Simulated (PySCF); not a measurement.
# C$_{5}$H$_{10}$ClNSi$_{2}$: what the fields show

Input file:

```
{"job": {"kind": "nmr", "xc": "PBE0", "basis": "pcSseg-1"}, "charge": 0, "multiplicity": 1}
N     -0.822904     1.453804     3.178583
C     -0.502192     1.532298     2.081416
Si     0.006960     1.642135     0.281529
C     -1.309447     0.689561    -0.706157
C     -1.384593    -0.805022    -0.384139
C     -0.119428    -1.590357    -0.701360
Cl     0.311025    -1.388485    -2.436554
Si     1.437800    -1.128605     0.317444
C      1.673385     0.745521     0.114740
H      0.051646     3.068818    -0.060835
H     -1.112706     0.804750    -1.773330
H     -2.295006     1.123504    -0.527144
H     -1.593653    -0.944361     0.680957
H     -2.221263    -1.237511    -0.943214
H     -0.338151    -2.654710    -0.595213
H      2.568492    -1.890468    -0.214336
H      1.159136    -1.480640     1.714050
H      2.084883     0.953110    -0.872081
H      2.396211     1.115907     0.838185
```

Launched as:

```sh
OMP_NUM_THREADS=1 python probes_run.py task.json out
```

Geometry: GFN2-xTB.

Method: PySCF, PBE0/pcSseg-1, SCF density, gas phase, non-relativistic.

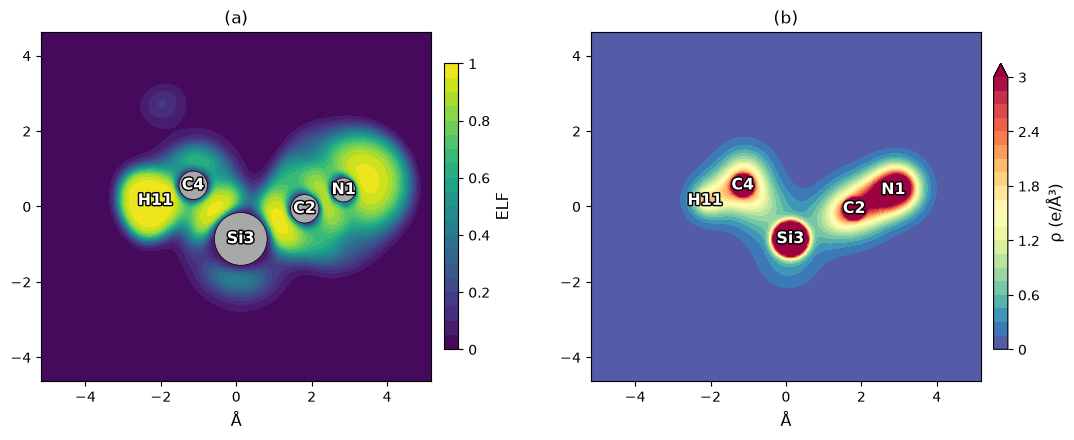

Figure 1. (a) ELF; (b) electron density on the plane of atoms C2, Si3 and C4. Grey discs cover the atomic cores in the ELF map.

> Interpret the plot.

- Atoms in the plane: N, C, Si and H.
- C–N (1.15 Å): ρ is about 3.6 e/Å³ halfway; the ELF peaks at about 0.90 between the atoms (a multiple bond).
- C–Si (1.87 Å): ρ at the midpoint is about 0.87 e/Å³; the ELF peaks at about 1 between the atoms (localised, covalent bonding).
- C–H (1.09 Å): ρ is about 1.9 e/Å³ halfway; the ELF climbs to about 1 towards the hydrogen, as it does in any bond to H: an ordinary covalent bond to hydrogen.
- C–Si (1.90 Å): the density is about 0.93 e/Å³ at the midpoint; the ELF peaks at about 0.95 between the atoms: localised, covalent bonding.
- The ELF also peaks beside N1, away from the bonds: lone-pair regions.

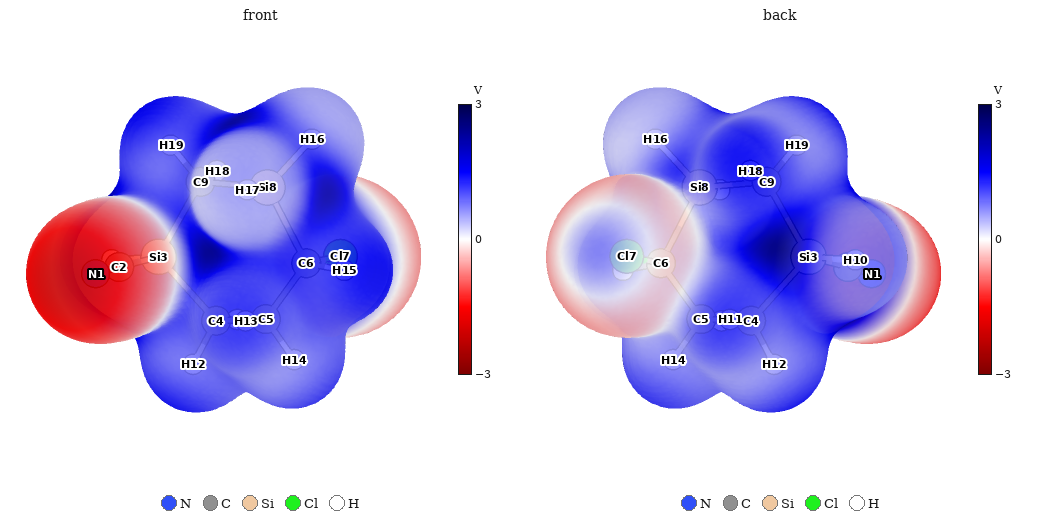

Figure 2. The molecular electrostatic potential painted on the density surface at 0.004 e/bohr³, seen from the front and from behind; red is negative and blue positive.

> Where is the surface potential most negative and most positive?

The most negative region (about −1.9 V, or −44 kcal/mol for a unit charge) lies over N1, the most positive (about +2.3 V, or +53 kcal/mol for a unit charge) over Si3 and Si8. Cl7 shows a σ-hole: about +0.6 V, or +14 kcal/mol for a unit charge at the tip opposite its bond, against about −0.1 V on its flanks. N1 is a likely acceptor of a hydrogen bond.

Cost: the PBE0/pcSseg-1 NMR shielding run behind this (19 atoms in its input) took 1.9 min of wall time on one thread of Arm Neoverse N1, with a peak memory of 0.99 GiB. The host was shared, so the time is rough.
